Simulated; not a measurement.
## Run report: CoRuPt, density-of-states calculation (part 1 of 2)

The run: density-of-states calculation of CoRuPt (P1, 12 atoms in the cell). Method and program: DFT PBE, scalar-relativistic, plane waves, PAW, spin-polarised.

The structure was built on a prototype by a generator; it need not be a known phase. It belongs to a series of runs on one base structure; here: elements placed on the fcc lattice at random, relaxed. Figures and captions count atoms from 1; the log counts them from 0 in places.

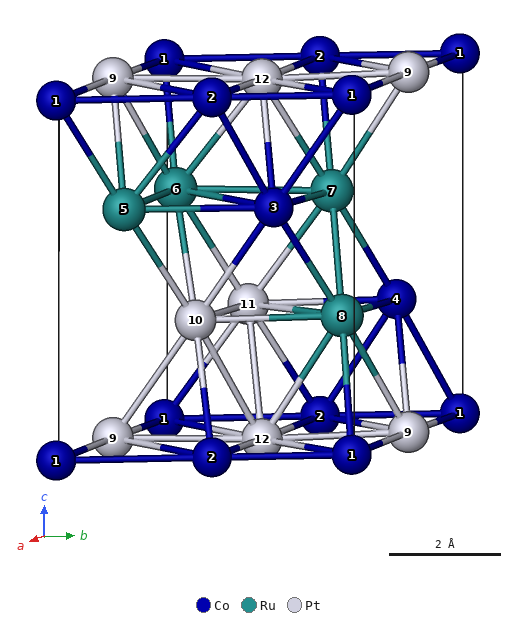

**Figure 1.** The structure (ball-and-stick view of the cell of the calculation, seen slightly off an axis; atoms are numbered from 1 in the order of the input). An atom can appear more than once, as a periodic image.

Input file
```yaml
crystal:
  lattice:
    - [-3.779301, -3.787423, -0.007443]
    - [-0.004826, 3.799692, 3.81889]
    - [-3.784244, 3.784922, -3.799294]
  atoms:
    - { symbol: Co, position: [0.0013381076, 0.9911416421, 0.9952002982], spin: 2.0 }
    - { symbol: Co, position: [0.0009190528, 0.5180791245, 0.9957341782], spin: 2.11 }
    - { symbol: Co, position: [0.8408288828, 0.6683131381, 0.6692278731], spin: 1.63 }
    - { symbol: Co, position: [0.1559283439, 0.8334165318, 0.3329277199], spin: 1.92 }
    - { symbol: Ru, position: [0.8496377757, 0.1654239462, 0.6723929146], spin: 0.17 }
    - { symbol: Ru, position: [0.3098586214, 0.1425277105, 0.6683205211], spin: 0.35 }
    - { symbol: Ru, position: [0.3349147809, 0.6802658071, 0.6569540555] }
    - { symbol: Ru, position: [0.6660139572, 0.8358505605, 0.345949269], spin: 0.51 }
    - { symbol: Pt, position: [0.501002246, 0.0003092634, 0.000546803], spin: 0.24 }
    - { symbol: Pt, position: [0.6697691292, 0.3413785359, 0.3411413164], spin: 0.23 }
    - { symbol: Pt, position: [0.1630442949, 0.3346736261, 0.3281879114], spin: 0.23 }
    - { symbol: Pt, position: [0.5035487987, 0.5052373685, 0.9892773602], spin: 0.23 }
basis:
  ecutwfc: 420
kpoints:
  mp_grid: { grid: [7, 7, 5] }
hamiltonian:
  xc: pbe
scf:
  occupations: { method: gaussian, width: 0.1 }
  lower_state_search: "off"
  n_extra_bands: 12
output:
  forces: true
  stress: true
  eigenvalues: true
  populations: true
  dos:
    method: { smearing: { sigma: 0.1, scheme: gaussian } }
    projected: true
    de: 0.02
  write_density: true
  write_potential: true
  elf: true
  volumetric_format: npy
magnetization:
  spin_polarized: true
```

Launch command:
```bash
dft run input.yaml --threads 4 --pin off --max-ram 9216MiB --backend cpu --events-out ev --progress --plain --runs-dir out
```

What the program printed
```
Warning: the band count 114 (scf.n_extra_bands) hosts the net moment |M| = 9.6200 μB (N_el = 204) but caps the reachable moment at 2·n_bands − N_el = 24.0000 μB, below the 129 bands that the automatic rule leaves for it — a moment growing past the seed, or the majority channel's smearing tail, pins there with fewer empty majority states than that count leaves; raise or omit scf.n_extra_bands unless the cap is intended
scf.n_extra_bands = 12 over 102 filled bands (N_el = 204.0): the run solves 114 bands
Engine: dft, x86_64-unknown-linux-gnu
Pseudopotentials: kind: paw
Pseudopotential: Co, paw, valence charge 17, recommended cutoff 420 eV (normal), Co.paw
Pseudopotential: Ru, paw, valence charge 16, recommended cutoff 420 eV (normal), Ru.paw
Pseudopotential: Pt, paw, valence charge 18, recommended cutoff 420 eV (normal), Pt.paw
Functional definition: PBE
  parameter kappa = 0.804
  parameter beta = 0.06672455060314922
  exchange = pbe_x(kappa = kappa, mu = beta*pi^2/3)
  correlation = pbe_c(beta = beta)
Crystal: 12 atoms, lattice volume = 163.882 Å³
Basis set: ecut = 420 eV, 3159 PW (Γ), exchange–correlation on 72×80×90 points (8 copies of the dense FFT grid, shifted against one another)
Bands: 114, of which v1, the nominal top of the filled ones, is band 102 counted from 1 (101 counted from 0)
Symmetry: 1 space group operations
Space group: P1 (ITA 1), of the structure as read, at distance tolerance 5.5e-5 Å
Magnetic group: BNS 1.1 (UNI 1), of the structure as read, at distance tolerance 5.5e-5 Å
k-points: 123 of 245 (time reversal used)
Non-local potential: Co, projectors of the file, l = 0: 3, l = 1: 2, l = 2: 3, l = 3: 1
Non-local potential: Ru, projectors of the file, l = 0: 3, l = 1: 2, l = 2: 2, l = 3: 1
Non-local potential: Pt, projectors of the file, l = 0: 3, l = 1: 2, l = 2: 2, l = 3: 1
PAW form: soft (Blöchl's): semilocal exchange-correlation on the pseudo side does not see the compensation charge
PAW one-centre angular grid: Co, 590 points (default); XC on 64 Gauss nodes
PAW one-centre angular grid: Ru, 590 points (default); XC on 64 Gauss nodes
PAW one-centre angular grid: Pt, 590 points (default); XC on 64 Gauss nodes
Initial density: superposition of atomic densities (chi_scale 0.1, normalization cell)
Starting moments: Σ|m| = 9.62 μB on 11 of 12 sites
Initial wavefunctions: pseudopotential atomic-orbital guess
Functional: x = pbe(κ = 0.804, μ = 0.2195149727645171), c = pbe(β = 0.06672455060314922)
SCF iter   1: F=—  HF=-94130.316481 eV  |F-HF|=—  |Δ(HF+E_count)|=         —  Δρ=2.59e-1 (↑1.03e-1 ↓2.59e-1)  dr2=2.49e2  dr2_m=1.54e1  M=2.669 μB ∫|m|=2.885 μB  β_m=0.30  ethr=3.10e-3  ⟨swp⟩=4.0  Hψ=84798  notcnv=0
preconditioner: auto → Kerker (q_TF=auto, 2.830 Å⁻¹)  [metal: Δε(μ)=0.003 eV  Ē_g=4.624 eV  σ=0.100 eV  W_gap=0.02  n_scr=58 (ndim 8)  ℏωp=30.1 eV  f_vac=0.000  D(μ)=12.32/eV (n_scr^D=122)]
spin=Collinear: Kerker preconditioning applied to the charge; magnetization (m = ρ↑ − ρ↓) channel mixes plain (no charge-response kernel on spin).
SCF iter   2: F=—  HF=-94122.636481 eV  |F-HF|=—  |Δ(HF+E_count)|=    7.68e0  Δρ=2.18e-1 (↑1.84e-1 ↓2.18e-1)  dr2=2.11e2  dr2_m=6.97e-1  M=7.277 μB ∫|m|=7.430 μB  β_m=0.30  ethr=3.10e-3  ⟨swp⟩=3.2  Hψ=65016  notcnv=0  defer=555
SCF iter   3: F=—  HF=-94113.663839 eV  |F-HF|=—  |Δ(HF+E_count)|=    8.97e0  Δρ=8.87e-2 (↑4.64e-2 ↓8.87e-2)  dr2=4.27e1  dr2_m=1.67e0  M=4.636 μB ∫|m|=4.973 μB  β_m=0.30  ethr=3.10e-3  ⟨swp⟩=2.9  Hψ=62613  notcnv=0  defer=329
SCF iter   4: F=—  HF=-94111.643903 eV  |F-HF|=—  |Δ(HF+E_count)|=    2.02e0  Δρ=1.25e-1 (↑5.04e-2 ↓1.25e-1)  dr2=5.05e1  dr2_m=2.25e0  M=6.826 μB ∫|m|=7.143 μB  β_m=0.30  ethr=3.10e-3  ⟨swp⟩=2.0  Hψ=47019  notcnv=0  defer=478
SCF iter   5: F=—  HF=-94111.236043 eV  |F-HF|=—  |Δ(HF+E_count)|=   4.08e-1  Δρ=9.92e-2 (↑3.90e-2 ↓9.92e-2)  dr2=2.73e1  dr2_m=1.66e0  M=7.187 μB ∫|m|=7.524 μB  β_m=0.30  ethr=3.10e-3  ⟨swp⟩=2.9  Hψ=48170  notcnv=0  defer=463
SCF iter   6: F=—  HF=-94110.565856 eV  |F-HF|=—  |Δ(HF+E_count)|=   6.70e-1  Δρ=3.12e-2 (↑1.24e-2 ↓3.12e-2)  dr2=1.43e0  dr2_m=4.48e-1  M=7.055 μB ∫|m|=7.484 μB  β_m=0.30  ethr=3.10e-3  ⟨swp⟩=2.1  Hψ=36857  notcnv=0  defer=332
SCF iter   7: F=—  HF=-94110.618666 eV  |F-HF|=—  |Δ(HF+E_count)|=   5.28e-2  Δρ=3.39e-2 (↑1.32e-2 ↓3.39e-2)  dr2=2.62e0  dr2_m=3.94e-1  M=7.072 μB ∫|m|=7.545 μB  β_m=0.30  ethr=7.00e-4  ⟨swp⟩=2.2  Hψ=32604  notcnv=0  defer=322
SCF iter   8: F=—  HF=-94110.559871 eV  |F-HF|=—  |Δ(HF+E_count)|=   5.88e-2  Δρ=1.21e-2 (↑1.06e-2 ↓1.21e-2)  dr2=3.11e-1  dr2_m=1.21e-1  M=6.945 μB ∫|m|=7.463 μB  β_m=0.30  ethr=7.00e-4  ⟨swp⟩=2.1  Hψ=30849  notcnv=0  defer=322
SCF iter   9: F=—  HF=-94110.554979 eV  |F-HF|=—  |Δ(HF+E_count)|=   4.89e-3  Δρ=9.03e-3 (↑9.03e-3 ↓8.13e-3)  dr2=2.87e-2  dr2_m=1.02e-1  M=7.074 μB ∫|m|=7.615 μB  β_m=0.30  ethr=1.53e-4  ⟨swp⟩=1.5  Hψ=29406  notcnv=0  defer=323
SCF iter  10: F=—  HF=-94110.565940 eV  |F-HF|=—  |Δ(HF+E_count)|=   1.10e-2  Δρ=7.86e-3 (↑7.86e-3 ↓6.01e-3)  dr2=1.45e-2  dr2_m=6.92e-2  M=7.116 μB ∫|m|=7.681 μB  β_m=0.30  ethr=1.40e-5  ⟨swp⟩=1.2  Hψ=28102  notcnv=0  defer=323
SCF iter  11: F=—  HF=-94110.574223 eV  |F-HF|=—  |Δ(HF+E_count)|=   8.28e-3  Δρ=6.89e-3 (↑6.89e-3 ↓5.85e-3)  dr2=4.87e-2  dr2_m=4.97e-2  M=7.157 μB ∫|m|=7.742 μB  β_m=0.30  ethr=7.10e-6  ⟨swp⟩=2.0  Hψ=51538  notcnv=0  defer=323
Mixer restart at iter 11: flushing history
spin-set hold released at iteration 11 (site moments contracting): the magnetisation degrees of freedom join the quasi-Newton model from the next iteration; the mixer history was flushed
SCF iter  12: F=—  HF=-94110.586106 eV  |F-HF|=—  |Δ(HF+E_count)|=   1.19e-2  Δρ=1.31e-2 (↑5.53e-3 ↓1.31e-2)  dr2=3.32e-1  dr2_m=7.13e-2  M=7.239 μB ∫|m|=7.836 μB  β_m=0.22  ethr=7.10e-6  ⟨swp⟩=2.0  Hψ=53837  notcnv=0  defer=323  recentre
SCF iter  13: F=—  HF=-94110.582578 eV  |F-HF|=—  |Δ(HF+E_count)|=   3.53e-3  Δρ=9.17e-3 (↑6.76e-3 ↓9.17e-3)  dr2=2.03e-1  dr2_m=4.87e-2  M=7.223 μB ∫|m|=7.824 μB  β_m=0.05  ethr=7.10e-6  ⟨swp⟩=2.0  Hψ=55889  notcnv=0  defer=324
SCF iter  14: F=—  HF=-94110.580498 eV  |F-HF|=—  |Δ(HF+E_count)|=   2.08e-3  Δρ=4.94e-3 (↑4.94e-3 ↓3.61e-3)  dr2=3.85e-3  dr2_m=2.68e-2  M=7.243 μB ∫|m|=7.857 μB  β_m=0.04  ethr=7.10e-6  ⟨swp⟩=2.0  Hψ=35759  notcnv=0  defer=319
SCF iter  15: F=—  HF=-94110.584417 eV  |F-HF|=—  |Δ(HF+E_count)|=   3.92e-3  Δρ=3.73e-3 (↑3.73e-3 ↓2.99e-3)  dr2=8.87e-4  dr2_m=1.68e-2  M=7.316 μB ∫|m|=7.952 μB  β_m=0.16  ethr=1.89e-6  ⟨swp⟩=2.0  Hψ=35544  notcnv=0  defer=319
SCF iter  16: F=—  HF=-94110.589607 eV  |F-HF|=—  |Δ(HF+E_count)|=   5.19e-3  Δρ=2.63e-3 (↑7.89e-4 ↓2.63e-3)  dr2=8.43e-3  dr2_m=3.79e-3  M=7.503 μB ∫|m|=8.194 μB  β_m=0.19  ethr=4.35e-7  ⟨swp⟩=2.0  Hψ=52594  notcnv=0  defer=319
SCF iter  17: F=—  HF=-94110.589535 eV  |F-HF|=—  |Δ(HF+E_count)|=   7.13e-5  Δρ=1.33e-3 (↑1.19e-3 ↓1.33e-3)  dr2=3.66e-3  dr2_m=1.89e-3  M=7.527 μB ∫|m|=8.225 μB  β_m=0.44  ethr=4.35e-7  ⟨swp⟩=1.9  Hψ=35640  notcnv=0  defer=319
SCF iter  18: F=—  HF=-94110.589817 eV  |F-HF|=—  |Δ(HF+E_count)|=   2.82e-4  Δρ=2.26e-3 (↑4.91e-4 ↓2.26e-3)  dr2=8.46e-3  dr2_m=2.16e-3  M=7.506 μB ∫|m|=8.195 μB  β_m=0.72  ethr=4.35e-7  ⟨swp⟩=2.0  Hψ=46626  notcnv=0  defer=319
SCF iter  19: F=—  HF=-94110.591668 eV  |F-HF|=—  |Δ(HF+E_count)|=   1.85e-3  Δρ=5.34e-3 (↑1.24e-3 ↓5.34e-3)  dr2=6.46e-2  dr2_m=6.78e-3  M=7.517 μB ∫|m|=8.207 μB  β_m=0.46  ethr=4.35e-7  ⟨swp⟩=2.0  Hψ=52047  notcnv=0  defer=319  recentre
SCF iter  20: F=—  HF=-94110.590039 eV  |F-HF|=—  |Δ(HF+E_count)|=   1.63e-3  Δρ=2.37e-3 (↑4.29e-4 ↓2.37e-3)  dr2=1.03e-2  dr2_m=1.97e-3  M=7.551 μB ∫|m|=8.240 μB  β_m=0.41  ethr=4.35e-7  ⟨swp⟩=2.0  Hψ=52041  notcnv=0  defer=318
SCF iter  21: F=—  HF=-94110.590040 eV  |F-HF|=—  |Δ(HF+E_count)|=   1.35e-6  Δρ=1.51e-3 (↑4.51e-4 ↓1.51e-3)  dr2=6.12e-3  dr2_m=6.74e-4  M=7.535 μB ∫|m|=8.225 μB  β_m=0.49  ethr=4.35e-7  ⟨swp⟩=2.0  Hψ=45894  notcnv=0  defer=319
SCF iter  22: F=—  HF=-94110.589906 eV  |F-HF|=—  |Δ(HF+E_count)|=   1.35e-4  Δρ=5.06e-4 (↑1.78e-4 ↓5.06e-4)  dr2=6.99e-4  dr2_m=8.15e-5  M=7.569 μB ∫|m|=8.259 μB  β_m=0.43  ethr=4.35e-7  ⟨swp⟩=2.0  Hψ=34159  notcnv=0  defer=319
SCF iter  23: F=—  HF=-94110.589879 eV  |F-HF|=—  |Δ(HF+E_count)|=   2.70e-5  Δρ=3.16e-4 (↑6.36e-5 ↓3.16e-4)  dr2=1.83e-4  dr2_m=3.81e-5  M=7.571 μB ∫|m|=8.262 μB  β_m=0.62  ethr=3.43e-7  ⟨swp⟩=1.0  Hψ=27718  notcnv=0  defer=319
SCF iter  24: F=—  HF=-94110.589892 eV  |F-HF|=—  |Δ(HF+E_count)|=   1.32e-5  Δρ=4.21e-4 (↑1.12e-4 ↓4.21e-4)  dr2=3.86e-4  dr2_m=4.72e-5  M=7.577 μB ∫|m|=8.268 μB  β_m=0.81  ethr=8.95e-8  ⟨swp⟩=2.0  Hψ=31336  notcnv=0  defer=319
SCF iter  25: F=—  HF=-94110.589890 eV  |F-HF|=—  |Δ(HF+E_count)|=   1.54e-6  Δρ=3.95e-4 (↑1.03e-4 ↓3.95e-4)  dr2=3.85e-4  dr2_m=3.39e-5  M=7.572 μB ∫|m|=8.263 μB  β_m=0.60  ethr=8.95e-8  ⟨swp⟩=2.0  Hψ=30736  notcnv=0  defer=319
SCF iter  26: F=—  HF=-94110.589877 eV  |F-HF|=—  |Δ(HF+E_count)|=   1.32e-5  Δρ=2.38e-4 (↑3.30e-5 ↓2.38e-4)  dr2=1.09e-4  dr2_m=1.79e-5  M=7.575 μB ∫|m|=8.266 μB  β_m=0.60  ethr=8.95e-8  ⟨swp⟩=1.7  Hψ=29695  notcnv=0  defer=319
SCF iter  27: F=—  HF=-94110.589873 eV  |F-HF|=—  |Δ(HF+E_count)|=   3.69e-6  Δρ=1.50e-4 (↑6.39e-5 ↓1.50e-4)  dr2=7.43e-5  dr2_m=3.20e-6  M=7.571 μB ∫|m|=8.262 μB  β_m=0.45  ethr=5.34e-8  ⟨swp⟩=1.5  Hψ=28150  notcnv=0  defer=319
SCF iter  28: F=—  HF=-94110.589883 eV  |F-HF|=—  |Δ(HF+E_count)|=   9.65e-6  Δρ=7.18e-5 (↑2.29e-5 ↓7.18e-5)  dr2=1.16e-5  dr2_m=1.45e-6  M=7.573 μB ∫|m|=8.264 μB  β_m=0.34  ethr=3.64e-8  ⟨swp⟩=1.0  Hψ=27940  notcnv=0  defer=320
SCF iter  29: F=—  HF=-94110.589883 eV  |F-HF|=—  |Δ(HF+E_count)|=   5.73e-8  Δρ=7.68e-5 (↑1.85e-5 ↓7.68e-5)  dr2=1.25e-5  dr2_m=1.71e-6  M=7.574 μB ∫|m|=8.265 μB  β_m=0.25  ethr=5.70e-9  ⟨swp⟩=2.0  Hψ=30540  notcnv=0  defer=320
SCF iter  30: F=—  HF=-94110.589883 eV  |F-HF|=—  |Δ(HF+E_count)|=   2.89e-7  Δρ=2.54e-5 (↑7.84e-6 ↓2.54e-5)  dr2=1.23e-6  dr2_m=2.39e-7  M=7.574 μB ∫|m|=8.265 μB  β_m=0.31  ethr=5.70e-9  ⟨swp⟩=1.0  Hψ=27684  notcnv=0  defer=320
SCF iter  31: F=—  HF=-94110.589883 eV  |F-HF|=—  |Δ(HF+E_count)|=   8.41e-9  Δρ=1.33e-5 (↑4.31e-6 ↓1.33e-5)  dr2=4.00e-7  dr2_m=5.12e-8  M=7.574 μB ∫|m|=8.265 μB  β_m=0.32  ethr=6.04e-10  ⟨swp⟩=1.0  Hψ=27685  notcnv=0  defer=320
SCF iter  32: F=—  HF=-94110.589883 eV  |F-HF|=—  |Δ(HF+E_count)|=   1.02e-8  Δρ=6.86e-6 (↑1.99e-6 ↓6.86e-6)  dr2=1.07e-7  dr2_m=1.37e-8  M=7.574 μB ∫|m|=8.265 μB  β_m=0.49  ethr=1.96e-10  ⟨swp⟩=1.0  Hψ=27686  notcnv=0  defer=320
SCF iter  33: F=—  HF=-94110.589883 eV  |F-HF|=—  |Δ(HF+E_count)|=   1.16e-9  Δρ=7.03e-6 (↑1.55e-6 ↓7.03e-6)  dr2=1.15e-7  dr2_m=1.38e-8  M=7.574 μB ∫|m|=8.265 μB  β_m=0.51  ethr=4.90e-11  ⟨swp⟩=10.5  Hψ=154915  notcnv=0
iter 34 met the thresholds in force, and the SCF goes on: an eigenvalue changes by 1.35 meV, over its tolerance of 0.50 meV (output.eigenvalues, Limitations)
SCF iter  34: F=-94110.589883 eV  HF=-94110.589883 eV  |F-HF|=6.25e-8  |Δ(HF+E_count)|=  1.75e-10  Δρ=4.94e-6 (↑1.55e-6 ↓4.94e-6)  dr2=6.84e-8  dr2_m=5.74e-9  M=7.574 μB ∫|m|=8.265 μB  β_m=0.37  ethr=4.90e-11  ⟨swp⟩=5.0  Hψ=144772  notcnv=0
SCF iter  35: F=-94110.589883 eV  HF=-94110.589883 eV  |F-HF|=1.80e-8  |Δ(HF+E_count)|=   1.22e-9  Δρ=2.85e-6 (↑1.13e-6 ↓2.85e-6)  dr2=2.14e-8  dr2_m=2.01e-9  M=7.574 μB ∫|m|=8.265 μB  ethr=3.35e-11  ⟨swp⟩=5.0  Hψ=142962  notcnv=0
SCF 1 converged in 35 iterations: F = -94110.589883 eV  dr2 = 2.14e-8
  greatest PAW one-centre occupation: 1.002 electrons in one spin orbital (limit 2), on the Co atom at site 1 (counted from 0), in its partial waves of l = 1
```

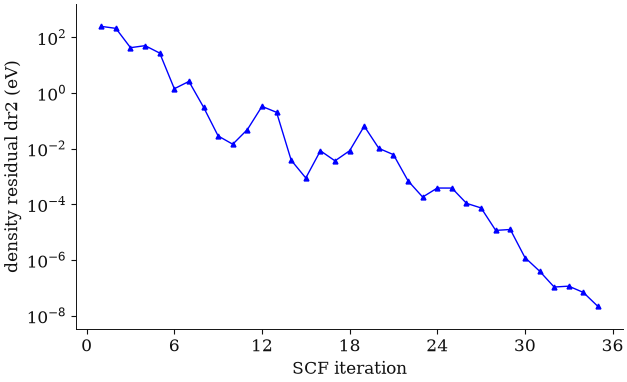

**Figure 2.** Convergence of the self-consistent field: density residual dr2 against the SCF iteration. The residual falls unevenly and jumps up by a factor of two or more 6 times on the way down.

```
SCF converged after 35 iterations
an eigenvalue changed by more than its tolerance at an iteration that met the thresholds in force, so the SCF went on 1 time: the last check found none over its tolerance
Magnetization: 7.5740 μB (105.7870 up, 98.2130 down)
Absolute magnetization: 8.2671 μB (∫|ρ↑−ρ↓|, with the PAW one-centre terms)
Spin contamination: 0.5008 ħ² per cell (⟨S²⟩ above its minimum at these occupations)
Per-site moments (μB) at R_I (Å): [(1.7623437768278307, 1.0507868564715466), (1.8740378097618602, 1.0507868564715466), (1.3857829111028523, 1.0450196888602377), (1.6140237909547026, 1.083844550928815), (0.09391838555705949, 1.0421546639511172), (0.19512162068971273, 1.0421546639511172), (0.030282392930689763, 1.0545572439207682), (0.1366733287076291, 1.0545572439207682), (0.19902861508029263, 1.0884669543119025), (0.16457294458918456, 1.0840504706268406), (0.1769743537448423, 1.096781001120297), (0.20023071764932632, 1.081155541462648)]
Free energy (F): -94110.589883 eV
Harris-Foulkes:  -94110.589883 eV  (|F-HF|=1.80e-8)
Internal energy: -94110.513544 eV  (E = F + TS)
E sigma→0 (E₀):  -94110.551713 eV
Entropy (-TS):   -0.076339 eV (-6.362 meV/atom)
Fermi energy:    21.340367 eV
--- Per-component energies (eV) ---
  E_band       = -1827.265320
  E_kinetic    = 6408.881624
  E_local      = -23125.926250  (includes V_loc(G=0)·N_el)
  E_nonlocal   = 3993.917867
  E_hartree    = 8939.259915
  E_xc         = -2442.181344
  E_vxc        = -2984.722163  (∫ρ·V_xc dr)
  E_paw        = -57721.222195  (= ΣΔE_a)
  E_vpaw       = -3997.947972  (= ΣTr[D̂ρ^β])
  E_aug_tail   = 0.000298  (compensation charges beyond the density's cutoff)
  E_ewald      = -30163.243458
  E_smearing   = -0.076339  (= −TS)
  E_closure    = 0.000000  (closes the sum)
  Σ components = -94110.589883   (vs F -94110.589883, Δ=0.00e0)
--- Forces (eV/Å), atoms counted from 1 ---
  atom   1  Co     0.04384347     0.04174847     0.03401685
  atom   2  Co     0.04407480    -0.08904507    -0.03910194
  atom   3  Co    -0.03765700     0.00638023     0.04424311
  atom   4  Co    -0.07787735    -0.02067172    -0.02665210
  atom   5  Ru     0.19009043     0.06799467    -0.05316619
  atom   6  Ru    -0.13648743    -0.07565119     0.21715316
  atom   7  Ru    -0.05065416     0.10728422    -0.21567885
  atom   8  Ru     0.01161839    -0.00512943     0.04597957
  atom   9  Pt    -0.04019946    -0.06107195    -0.01033787
  atom  10  Pt    -0.05790018     0.03807321    -0.05645011
  atom  11  Pt     0.00703034     0.01285387    -0.03211584
  atom  12  Pt     0.10411428    -0.02276250     0.09212282
  max |Σ_I F_I| component: 1.26e-5 eV/Å
--- Stress (GPa, compression-positive) ---
       -0.908024      -0.085525      -0.058560
       -0.085526      -0.715982      -0.439135
       -0.058560      -0.439135      -0.906618
  P = ⅓ Tr σ = -0.8435 GPa (-8.435 kbar)
--- Band table (eV; the first three rows and the last of 246) ---
```

Time and hardware: the PBE single point behind this (12 atoms in its input) took 14 min of wall time on 4 threads of Intel Xeon at 2.5 GHz (Skylake/Cascade Lake), with a peak memory of 3.2 GiB. The machine was shared, and the program was a development build.
